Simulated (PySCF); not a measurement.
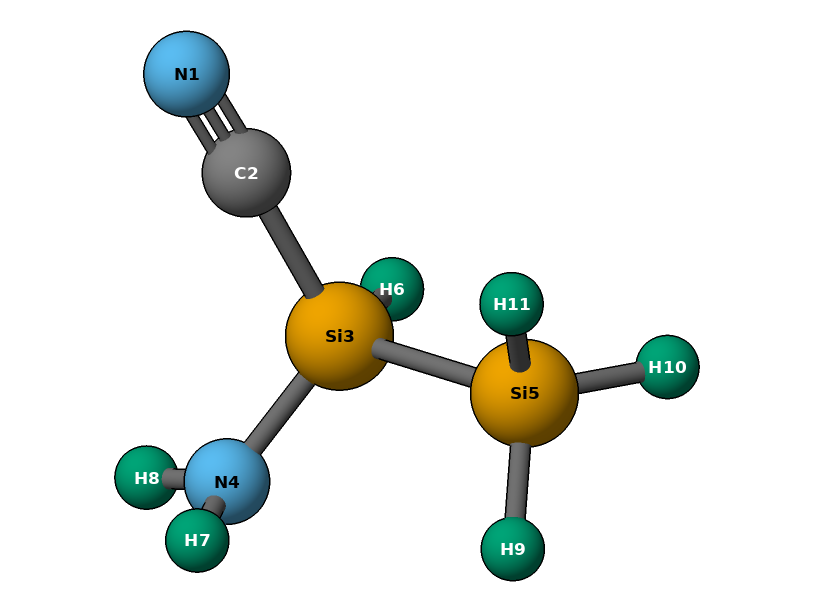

The questions are on isotropic NMR shieldings of the Si atoms. The computed structure is the end point of a PBE0-D3(BJ)/def2-SVP optimisation. No frequency run is at hand to confirm it as a minimum. Method: GIAO ωB97X-D/pcSseg-2 NMR shielding, non-relativistic, gas phase (PySCF 2.14.0).

List the isotropic NMR shieldings of the Si atoms.

```csv
atom,σ (ppm)
Si3,401.6
Si5,443.0
```

Cost: the wB97X-D/pcSseg-2 NMR shielding run behind this (11 atoms in its input) needed 44 s of wall time on one thread (processor not recorded).
